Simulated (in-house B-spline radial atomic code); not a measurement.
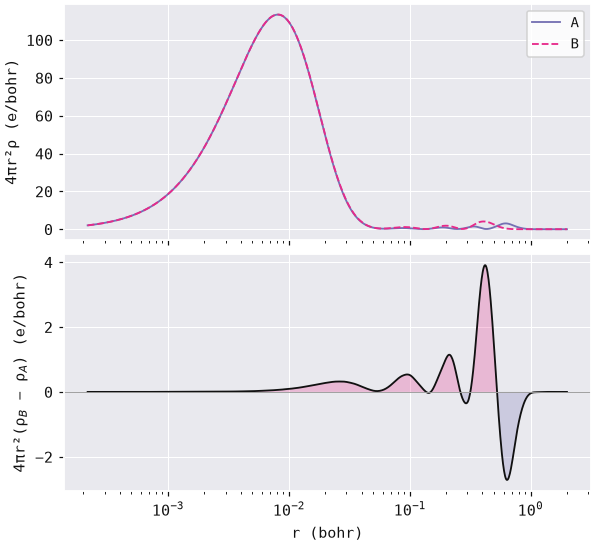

The U⁸⁹⁺ ion was computed in two configurations: [He] 5p1 (open shells shared over both j by 2j + 1); [He] 6p1 (open shells shared over both j by 2j + 1). Method: Dirac-Hartree-Fock, average of configuration, Fermi nucleus, basis-set limit; computed with an in-house B-spline radial code.

The plot shows both radial densities and the radial density of run B less that of run A; on the logarithmic r axis, areas aren't charges.

Which run is A and which is B? Where does the charge move?

Answer. A is [He] 6p1 (open shells shared over both j by 2j + 1); B is [He] 5p1 (open shells shared over both j by 2j + 1). B holds 0.59 electrons more than A where the difference is positive (most at r = 0.42 bohr) and 0.59 electrons fewer where it is negative (most at r = 0.64 bohr), with no net change. The energy of B less that of A is −1441 eV.

Two timed runs behind this took 0.2 s of wall time each, on one thread (processor not recorded).
